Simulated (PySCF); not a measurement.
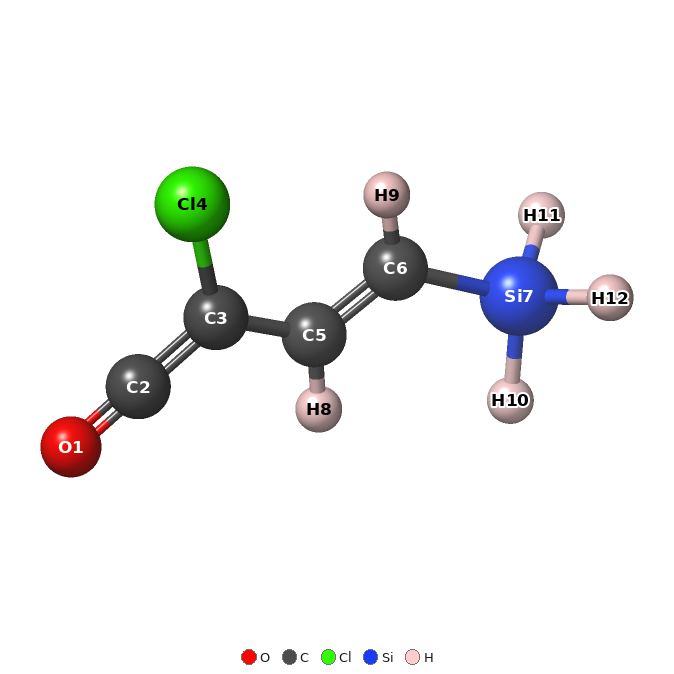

The geometry was computed by an optimisation with PBE0-D3(BJ)/def2-SVP. No frequency run is at hand to confirm it as a minimum. Method: delta-SCF UKS PBE, pcX-2 on the ionised atom, pcseg-1 elsewhere, spin-free X2C (PySCF 2.14.0).

Give the core-electron binding energies (to vacuum; p and d levels without spin–orbit splitting) of O1 1s, C2 1s, C3 1s, Cl4 1s, Cl4 2p, C5 1s, C6 1s, Si7 1s, Si7 2p.

| atom | level | binding energy (eV) |
| --- | --- | --- |
| O1 | 1s | 539.1 |
| C2 | 1s | 293.1 |
| C3 | 1s | 291.7 |
| Cl4 | 1s | 2825.0 |
| Cl4 | 2p | 206.3 |
| C5 | 1s | 290.3 |
| C6 | 1s | 288.9 |
| Si7 | 1s | 1843.0 |
| Si7 | 2p | 106.1 |

The PySCF run behind this (12 atoms in its input) needed 75 s on one thread of Arm Neoverse N1, with a peak memory of 0.73 GiB. The host was shared with other jobs, which can slow a run.
